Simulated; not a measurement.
# VGe2N4 monolayer: dipole of the cell against applied field, fitted and tested on a withheld row

System: VGe2N4 monolayer, 4 N, 2 Ge and 1 V in the cell. Cell as run: a = 2.984, b = 2.984, c = 25.320 Å, angles 90.0, 90.0, 120.0°, 7 atoms. From the study “VGe2N4 monolayer in a perpendicular field”.

Method: plane-wave DFT, PBE-D3(BJ), built-in PAW; response to a field along the normal, atoms held. The program's warnings: xc potential rough in thin density. Semilocal functionals give gaps that are too small, and excitons are not included. Spin-orbit coupling is left out. The outer anions sit over the metal atoms, one of several polytypes of such layers and not the lowest for every compound.

Computed values, one withheld:

```csv
applied field (V/Å),dipole of the cell (e·Å)
-0.2,?
-0.1,-0.0353
0,0.0000
0.1,0.0353
0.2,0.0706
0.35,0.1237
```

Q: Choose a law, fit it, and give the withheld dipole of the cell (applied field = -0.2 V/Å).

**Law.** In a weak field the induced dipole is proportional to the field, so the points should lie on a straight line whose intercept is the permanent dipole. In symbols, p = c0 + c1 F, with dipole of the cell in e·Å.

**Fit.** Least squares on 5 rows: the means are 0.11 for F and 0.03886 for the value; the sums about the means are Sxx = 0.122 and Sxy = 0.043102. So c1 = Sxy/Sxx = 0.353295 and c0 = 0.03886 − c1 × 0.11 = -2.4590e-6.

```csv
applied field (V/Å),computed,fit,computed − fit
-0.1,-0.0353,-0.03533,0.00003
0,0.0000,0.00000,0.00000
0.1,0.0353,0.03533,-0.00003
0.2,0.0706,0.07066,-0.00006
0.35,0.1237,0.12365,0.00005
```

The slope, 0.353 e Å²/V, is the response of the cell; times 14.40 eV Å it is a polarisability volume α of 5.09 Å³. Over the cell's area of 7.712 Å², 4πα/A = 8.29 Å, which in a slab model is d (1 − 1/ε).

**Prediction.** At applied field = -0.2 V/Å the law predicts -0.07066 e·Å. The computed value is -0.0707 e·Å, within one unit of its last digit of the prediction. The row lies beyond the fitted rows, so this is an extrapolation. The miss is of the size of the rounding of the printed values.

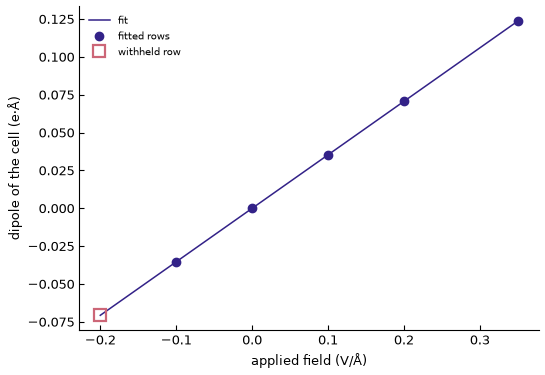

The rows, the fitted law and the withheld row.

Measured cost of this study's runs, whether or not they are used above (PBE-D3(BJ), spin-polarised, VGe2N4, 7 atoms, k-mesh 18×18×1, cutoff 420 eV), all on 4 threads of Arm Neoverse V1, shared host:

| run | runs | wall time |
| --- | --- | --- |
| SCF, bands and DOS | 2 | 55 to 56 s each |
| SCF and bands | 4 | 39 to 41 s each |

[Logs are printed without paths, hosts, clocks, repeated set-up lines and the standing remarks that a program may print on its own settings, such as how far it seeks lower states.]

[Hosts, paths, dates, database ids (printed as entryN), source tags and the programs' standing remarks are cut or masked in the printed files.]

[Maps of the electrostatic potential energy from the program leave out the sawtooth potential of an applied field or a dipole correction, so their vacuum need not be flat; planar profiles and work functions include it.]
